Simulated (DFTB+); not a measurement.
# C4H6O2 (gamma-butyrolactone) at DFTB2

Aim: the energy difference between two shapes of C4H6O2 (gamma-butyrolactone) at DFTB2, from 2 runs. 

Program for the calculation: DFTB+ 25.1.

10 further runs of the same task are left out: 10 set aside as unsound or not needed.

## 1. The structure to begin with

C4H6O2: 12 atoms, total charge 0, spin state singlet. SMILES: `O=C1CCCO1`. The shape was relaxed beforehand at DFTB2. This is one conformer, not always the lowest.

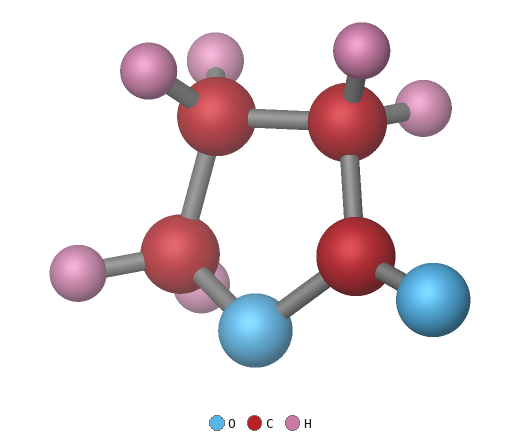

The structure, seen from a chosen angle (oxygen blue, carbon red, hydrogen pink).

## 2. The harmonic vibrations at DFTB2

geo.gen reads:

```
12 C
O C H
   1  1     -1.458632     -0.799961      2.071341
   2  2     -0.878202     -0.438577      1.085948
   3  2      0.613415     -0.459239      0.802786
   4  2      0.765378      0.387386     -0.441465
   5  2     -0.612566      0.393945     -1.079539
   6  1     -1.565916      0.089020     -0.024417
   7  3      0.937846     -1.501255      0.630639
   8  3      1.191601     -0.077928      1.659674
   9  3      1.068898      1.414721     -0.173091
  10  3      1.531374     -0.003319     -1.131922
  11  3     -0.705613     -0.377407     -1.878433
  12  3     -0.880755      1.373379     -1.525869
```

dftb_in.hsd reads:

```
Geometry = GenFormat {
  <<< "geo.gen"
}

Driver = SecondDerivatives {
  Delta = 0.001
}

Hamiltonian = DFTB {
  SCC = Yes
  SlaterKosterFiles = Type2FileNames {
    Prefix = "slakos/"
    Separator = ""
    Suffix = ".spl"
    LowerCaseTypeName = Yes
  }
  MaxAngularMomentum = {
    O = "p"
    C = "p"
    H = "s"
  }
  SCCTolerance = 1e-09
  Filling = Fermi {
    Temperature [Kelvin] = 300
  }
}

Options = {
  WriteResultsTag = Yes
}

InputVersion = 25.1
```

Launch:

```bash
$ dftb+ > dftb.out && modes > modes.log
```

The log of the run:

```text
|  DFTB+ development version (commit: a23bfb2)

Reading input file 'dftb_in.hsd'
Parser version: 14

--------------------------------------------------------------------------------
Reading SK-files:
./slakos/oo.spl
./slakos/oc.spl
./slakos/oh.spl
./slakos/cc.spl
./slakos/ch.spl
./slakos/hh.spl
Done.

Processed input in HSD format written to 'dftb_pin.hsd'

Starting initialization...
--------------------------------------------------------------------------------
OpenMP threads:              1
Chosen random seed:          402095160
Current stacksize:           unlimited
Mode:                        2nd derivatives calculation
Mode:                        Calculated for atoms:
           1           2           3           4           5           6           7           8           9          10          11          12
Self consistent charges:     Yes
SCC-tolerance:                 0.100000E-08
Max. scc iterations:                    100
Shell resolved Hubbard:      No
Spin polarisation:           No
Nr. of up electrons:            17.000000
Nr. of down electrons:          17.000000
Periodic boundaries:         No
Electronic solver:           Relatively robust
Mixer:                       Broyden mixer
Mixing parameter:                  0.200000
Nr. of chrg. vec. in memory:            100
Max. SCC-cycles:                        100
Electronic temperature:              0.950045E-03 H      0.258520E-01 eV
Initial charges:             Set automatically (system chrg:   0.000E+00)
Included shells:             O:  s, p
                             C:  s, p
                             H:  s
Extra options:
                             Mulliken analysis
Force type                   original

--------------------------------------------------------------------------------

***  Geometry step: 0

[... 16 lines left out ...]
 iSCC Total electronic   Diff electronic      SCC error
[... 70 lines left out ...]
Total Energy:                      -15.7836626576 H         -429.4953 eV
[... 65 lines left out ...]
Total Mermin free energy:          -15.7836628451 H         -429.4953 eV
[... 64 lines left out ...]
Force related energy:              -15.7836627122 H         -429.4953 eV
[... 69 lines left out ...]
 iSCC Total electronic   Diff electronic      SCC error
[... 70 lines left out ...]
Total Energy:                      -15.7836626971 H         -429.4953 eV
[... 65 lines left out ...]
Total Mermin free energy:          -15.7836626927 H         -429.4953 eV
[... 64 lines left out ...]
Force related energy:              -15.7836628110 H         -429.4953 eV
[... 69 lines left out ...]
 iSCC Total electronic   Diff electronic      SCC error
[... 70 lines left out ...]
Total Energy:                      -15.7836628357 H         -429.4953 eV
[... 65 lines left out ...]
Total Mermin free energy:          -15.7836629074 H         -429.4953 eV
[... 64 lines left out ...]
Force related energy:              -15.7836628704 H         -429.4953 eV
[... 69 lines left out ...]
 iSCC Total electronic   Diff electronic      SCC error
[... 70 lines left out ...]
Total Energy:                      -15.7836629359 H         -429.4953 eV
[... 65 lines left out ...]
Total Mermin free energy:          -15.7836629519 H         -429.4953 eV
[... 54 lines left out ...]
 iSCC Total electronic   Diff electronic      SCC error
[... 9 lines left out ...]
Force related energy:              -15.7836628830 H         -429.4953 eV
[... 5 lines left out ...]
 iSCC Total electronic   Diff electronic      SCC error
[... 15 lines left out ...]
 iSCC Total electronic   Diff electronic      SCC error
[... 15 lines left out ...]
 iSCC Total electronic   Diff electronic      SCC error
[... 15 lines left out ...]
 iSCC Total electronic   Diff electronic      SCC error
[... 15 lines left out ...]
 iSCC Total electronic   Diff electronic      SCC error
[... 6 lines left out ...]
Total Energy:                      -15.7836628531 H         -429.4953 eV
Extrapolated to 0K:                -15.7836628531 H         -429.4953 eV
Total Mermin free energy:          -15.7836628531 H         -429.4953 eV
Force related energy:              -15.7836628531 H         -429.4953 eV

--------------------------------------------------------------------------------

***  Geometry step: 70

 iSCC Total electronic   Diff electronic      SCC error
    1   -0.16146211E+02    0.00000000E+00    0.63971755E-04
    2   -0.16146211E+02   -0.40319889E-04    0.46014089E-04
    3   -0.16146211E+02   -0.13512036E-09    0.33383139E-05
[... 4 lines of this table left out ...]
    8   -0.16146211E+02    0.35527137E-14    0.81899287E-09

Total Energy:                      -15.7836629308 H         -429.4953 eV
Extrapolated to 0K:                -15.7836629308 H         -429.4953 eV
Total Mermin free energy:          -15.7836629308 H         -429.4953 eV
Force related energy:              -15.7836629308 H         -429.4953 eV

--------------------------------------------------------------------------------

***  Geometry step: 71

 iSCC Total electronic   Diff electronic      SCC error
    1   -0.16146279E+02    0.00000000E+00    0.14763249E-03
    2   -0.16146279E+02   -0.67578745E-04    0.10671955E-03
    3   -0.16146279E+02   -0.61021410E-09    0.15083647E-04
[... 5 lines of this table left out ...]
    9   -0.16146279E+02    0.00000000E+00    0.23650459E-09

Total Energy:                      -15.7836629250 H         -429.4953 eV
Extrapolated to 0K:                -15.7836629250 H         -429.4953 eV
Total Mermin free energy:          -15.7836629250 H         -429.4953 eV
Force related energy:              -15.7836629250 H         -429.4953 eV

Second derivatives completed
Hessian matrix written to hessian.out
Born charges matrix written to born.out

--------------------------------------------------------------------------------
--------------------------------------------------------------------------------
SCC                                    +       0.26 ( 89.5%)       0.29 ( 91.8%)
Post-SCC processing                    +       0.02 (  7.9%)       0.02 (  6.0%)
--------------------------------------------------------------------------------
Missing                                +       0.01 (  2.6%)       0.01 (  2.2%)
Total                                  =       0.29 (100.0%)       0.32 (100.0%)
--------------------------------------------------------------------------------
```

It wrote modes.log:

```text
|  DFTB+ (MODES 0.03)

Interpreting input file 'modes_in.hsd'
--------------------------------------------------------------------------------
--------------------------------------------------------------------------------

Starting main program

 Vibrational modes
      freq.
Mode  cm-1
    1   -0.00
    2   -0.00
    3   -0.00
    4   -0.00
    5    0.00
    6    0.00
    7  117.98
    8  159.31
    9  488.29
   10  506.97
   11  644.15
   12  680.93
   13  817.22
   14  840.44
   15  915.10
   16 1002.63
   17 1047.65
   18 1085.71
   19 1102.84
   20 1114.22
   21 1204.07
   22 1260.51
   23 1265.72
   24 1337.75
   25 1377.67
   26 1391.50
   27 1441.22
   28 1462.10
   29 1476.80
   30 1832.78
   31 2828.72
   32 2919.12
   33 2927.32
   34 2934.41
   35 3009.68
   36 3021.03
```

It took 0.36 s on 1 thread of Intel Xeon 6975P-C (Granite Rapids), shared host.

## 3. The distorted shape: energy and gradient at DFTB2

geo.xyz reads:

```xyz
12

O     -1.527694    -0.747535     1.937756
C     -0.954364    -0.429235     0.942236
C      0.525566    -0.519785     0.636396
C      0.695516     0.393935    -0.564814
C     -0.685464     0.320215    -1.205664
O     -1.596804     0.086255    -0.130934
H      0.747466    -1.564575     0.396356
H      1.196220    -0.211880     1.647420
H      0.904456     1.415445    -0.239084
H      1.486386     0.087835    -1.249324
H     -0.763774    -0.510965    -1.913954
H     -0.989834     1.238465    -1.707134
```

dftb_in.hsd reads:

```
Geometry = xyzFormat {
  <<< "geo.xyz"
}

Hamiltonian = DFTB {
  SCC = Yes
  SlaterKosterFiles = Type2FileNames {
    Prefix = "slakos/"
    Separator = ""
    Suffix = ".spl"
    LowerCaseTypeName = Yes
  }
  MaxAngularMomentum = {
    O = "p"
    C = "p"
    H = "s"
  }
  SCCTolerance = 1e-08
  MaxSCCIterations = 300
  Filling = Fermi {
    Temperature [K] = 300
  }
  SpinPolarisation = Colinear {
    UnpairedElectrons = 0
  }
  SpinConstants = {
    ShellResolvedSpin = No
    O = -0.028
    C = -0.023
    H = -0.072
  }
}

Analysis = {
  PrintForces = Yes
}

Options = {
  WriteResultsTag = Yes
}

ParserOptions = {
  ParserVersion = 14
}
```

Launch:

```bash
$ dftb+ > run.log
```

The log of the run:

```text
|  DFTB+ development version (commit: a23bfb2)

Reading input file 'dftb_in.hsd'
Parser version: 14

--------------------------------------------------------------------------------
Reading SK-files:
./slakos/oo.spl
./slakos/oc.spl
./slakos/oh.spl
./slakos/cc.spl
./slakos/ch.spl
./slakos/hh.spl
Done.

Processed input in HSD format written to 'dftb_pin.hsd'

Starting initialization...
--------------------------------------------------------------------------------
OpenMP threads:              1
Chosen random seed:          402093681
Current stacksize:           unlimited
Mode:                        Static calculation
Self consistent charges:     Yes
SCC-tolerance:                 0.100000E-07
Max. scc iterations:                    300
Shell resolved Hubbard:      No
Spin polarisation:           Yes
Nr. of up electrons:            17.000000
Nr. of down electrons:          17.000000
Periodic boundaries:         No
Electronic solver:           Relatively robust
Mixer:                       Broyden mixer
Mixing parameter:                  0.200000
Nr. of chrg. vec. in memory:            300
Max. SCC-cycles:                        300
Electronic temperature:              0.950045E-03 H      0.258520E-01 eV
[... 1 set-up line as earlier in the session ...]
Included shells:             O:  s, p
                             C:  s, p
                             H:  s
Spin coupling constants:     O   1(s)-1(s):  -0.280000E-01
                             O   1(s)-2(p):  -0.280000E-01
                             O   2(p)-1(s):  -0.280000E-01
                             O   2(p)-2(p):  -0.280000E-01
                             C   1(s)-1(s):  -0.230000E-01
                             C   1(s)-2(p):  -0.230000E-01
                             C   2(p)-1(s):  -0.230000E-01
                             C   2(p)-2(p):  -0.230000E-01
                             H   1(s)-1(s):  -0.720000E-01
Extra options:
                             Mulliken analysis
                             Force calculation
Force type                   original

--------------------------------------------------------------------------------

***  Geometry step: 0

 iSCC Total electronic   Diff electronic      SCC error
    1   -0.16123345E+02    0.00000000E+00    0.49824748E+00
    2   -0.16112084E+02   -0.16123345E+02    0.35381405E+00
    3   -0.16147885E+02    0.11261333E-01    0.18240339E+00
    4   -0.16159840E+02   -0.35801335E-01    0.32675792E-01
    5   -0.16160059E+02   -0.11954728E-01    0.15478899E-01
    6   -0.16160152E+02   -0.21959223E-03    0.50734124E-02
    7   -0.16160163E+02   -0.92617349E-04    0.75343662E-03
    8   -0.16160163E+02   -0.10587378E-04    0.68886956E-03
    9   -0.16160163E+02   -0.27138188E-06    0.12760625E-03
   10   -0.16160163E+02   -0.12147925E-06    0.19682506E-04
   11   -0.16160163E+02   -0.38796273E-08    0.16623371E-05
   12   -0.16160163E+02   -0.59646510E-10    0.11658586E-05
   13   -0.16160163E+02   -0.57198690E-12    0.73314943E-06
   14   -0.16160163E+02   -0.26290081E-12    0.15547990E-07
   15   -0.16160163E+02   -0.18118840E-12    0.88789703E-09

Total Energy:                      -15.7700602525 H         -429.1252 eV
Extrapolated to 0K:                -15.7700602525 H         -429.1252 eV
Total Mermin free energy:          -15.7700602525 H         -429.1252 eV
Force related energy:              -15.7700602525 H         -429.1252 eV

--------------------------------------------------------------------------------
--------------------------------------------------------------------------------
--------------------------------------------------------------------------------
Missing                                +       0.01 (100.0%)       0.01 (100.0%)
Total                                  =       0.01 (100.0%)       0.01 (100.0%)
--------------------------------------------------------------------------------
```

detailed.out:

```text
Fermi distribution function

Calculation with static geometry

********************************************************************************
 iSCC Total electronic   Diff electronic      SCC error
   15   -0.16160163E+02   -0.18118840E-12    0.88789703E-09
********************************************************************************

 Total charge:    -0.00000000

 Atomic gross charges (e)
 Atom           Charge
    1      -0.42065864
    2       0.53255316
    3      -0.17459129
    4      -0.12883912
    5       0.09124127
    6      -0.27169112
    7       0.08184614
    8       0.05491357
    9       0.07013007
   10       0.06741510
   11       0.04458081
   12       0.05310003

Nr. of electrons (up):     17.00000000
Atom populations (up)
 Atom       Population
    1       3.21032932
    2       1.73372342
    3       2.08729565
    4       2.06441956
    5       1.95437936
    6       3.13584556
    7       0.45907693
    8       0.47254321
    9       0.46493496
   10       0.46629245
   11       0.47770960
   12       0.47344998

l-shell populations (up)
 Atom Sh.   l       Population
    1   1   0       0.86760451
    1   2   1       2.34272481
    2   1   0       0.52963577
    2   2   1       1.20408765
    3   1   0       0.62995091
    3   2   1       1.45734474
    4   1   0       0.61592982
    4   2   1       1.44848974
    5   1   0       0.59934118
    5   2   1       1.35503818
    6   1   0       0.85645234
    6   2   1       2.27939322
    7   1   0       0.45907693
    8   1   0       0.47254321
    9   1   0       0.46493496
   10   1   0       0.46629245
   11   1   0       0.47770960
   12   1   0       0.47344998

[... 103 lines left out ...]
Spin  up
Fermi level:                        -0.1097866576 H           -2.9874 eV
Band energy:                        -7.8031442862 H         -212.3344 eV
TS:                                  0.0000000000 H            0.0000 eV
Band free energy (E-TS):            -7.8031442862 H         -212.3344 eV
Extrapolated E(0K):                 -7.8031442862 H         -212.3344 eV
Input / Output electrons (up):     17.0000000000     17.0000000000

Spin  down
Fermi level:                        -0.1097866576 H           -2.9874 eV
Band energy:                        -7.8031442862 H         -212.3344 eV
TS:                                  0.0000000000 H            0.0000 eV
Band free energy (E-TS):            -7.8031442862 H         -212.3344 eV
Extrapolated E(0K):                 -7.8031442862 H         -212.3344 eV
Input / Output electrons (down):     17.0000000000     17.0000000000

Energy H0:                         -16.1888856668 H         -440.5220 eV
Energy SCC:                          0.0287225861 H            0.7816 eV
Energy SPIN:                         0.0000000000 H            0.0000 eV
Total Electronic energy:           -16.1601630807 H         -439.7404 eV
Repulsive energy:                    0.3901028283 H           10.6152 eV
Total energy:                      -15.7700602525 H         -429.1252 eV
Extrapolated to 0:                 -15.7700602525 H         -429.1252 eV
Total Mermin free energy:          -15.7700602525 H         -429.1252 eV
Force related energy:              -15.7700602525 H         -429.1252 eV

Non-constrained calculation

SCC converged

Total Forces
    1     -0.010978988179     -0.006903631802      0.020488218869
    2      0.021159474479     -0.002786655338      0.004979362433
    3      0.033267409773      0.019364644725      0.045762459889
[... 8 lines of this table left out ...]
   12     -0.001306895477      0.009659916994     -0.007369298924

Maximal derivative component:        0.490085E-01 au

Dipole moment:    0.99816181    0.26479759   -1.09636927 au
Dipole moment:    2.53707447    0.67304840   -2.78669295 Debye
```

Run time: 0.06 s. Hardware: 1 thread of Intel Xeon 6975P-C (Granite Rapids), shared host.

## 4. Summary of results

Level: DFTB2.

```
                                 quantity         value
                first shape: total energy  -15.78366 Eh
  first shape: lowest harmonic wavenumber      118 cm⁻¹
 first shape: highest harmonic wavenumber     3021 cm⁻¹
           first shape: zero-point energy  252.5 kJ/mol
            distorted shape: total energy  -15.77006 Eh
           distorted shape: dipole moment        3.83 D
             distorted shape: HOMO energy      -5.82 eV
             distorted shape: LUMO energy      -0.15 eV
           distorted shape: HOMO–LUMO gap       5.67 eV
distorted shape: largest force on an atom    3.075 eV/Å
   energy change with the atoms displaced      0.370 eV
```

With the atoms displaced the energy rises by 0.37 eV (35.7 kJ/mol). All 30 modes (first shape) are real, so the shape is a minimum at this level. The dipole (distorted shape) comes from point charges on the atoms alone, without atomic dipoles, so it is partial.
